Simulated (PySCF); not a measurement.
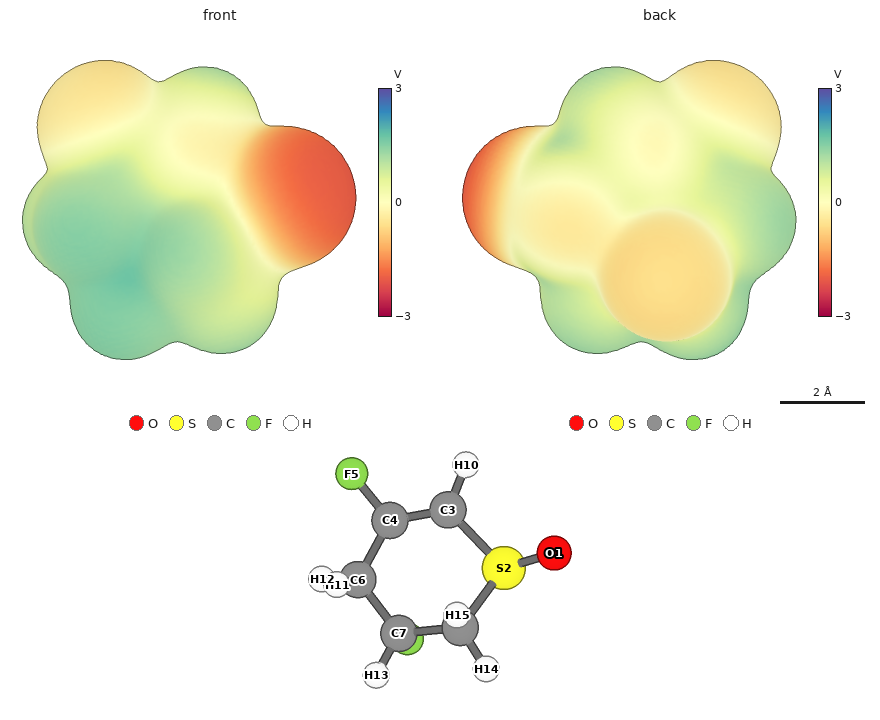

Figure 1: C5H6F2OS. The molecular electrostatic potential painted on the density surface at 0.002 e/bohr³, seen from the front and from behind; the colour scale runs from red (negative) to blue (positive). The bare structure is drawn below in the same view.

Geometry: GFN2-xTB.

The calculation used PBE0/pcSseg-1, SCF density, gas phase, non-relativistic (PySCF 2.14.0).

The calculation's input:

```
{"job": {"kind": "nmr", "xc": "PBE0", "basis": "pcSseg-1"}, "charge": 0, "multiplicity": 1}
O     -0.020252     3.020335     0.284050
S     -0.011055     1.699772     0.901835
C      1.422987     0.851599     0.184685
C      1.404080    -0.391437    -0.256179
F      2.537914    -0.940305    -0.756994
C      0.251378    -1.338897    -0.329211
C     -1.035712    -0.777392     0.268081
F     -0.985352    -0.908923     1.645513
C     -1.250461     0.685821    -0.058072
H      2.324025     1.442841     0.171676
H      0.085907    -1.603954    -1.377630
H      0.519303    -2.258867     0.199411
H     -1.890871    -1.389704    -0.050159
H     -2.233419     1.022899     0.268198
H     -1.122887     0.894202    -1.117114
```

Launched as:

```sh
OMP_NUM_THREADS=1 python probes_run.py task.json out
```

Where is the surface potential most negative and most positive?

The most negative region (about −2.0 V) lies over O1, the most positive (about +1.7 V) over C7. O1 is a likely acceptor of a hydrogen bond.

Time and hardware: the PBE0/pcSseg-1 NMR shielding run behind this (15 atoms in its input) took 36 s of wall time on one thread of Arm Neoverse V1, with a peak memory of 0.84 GiB. The host was shared with other jobs.
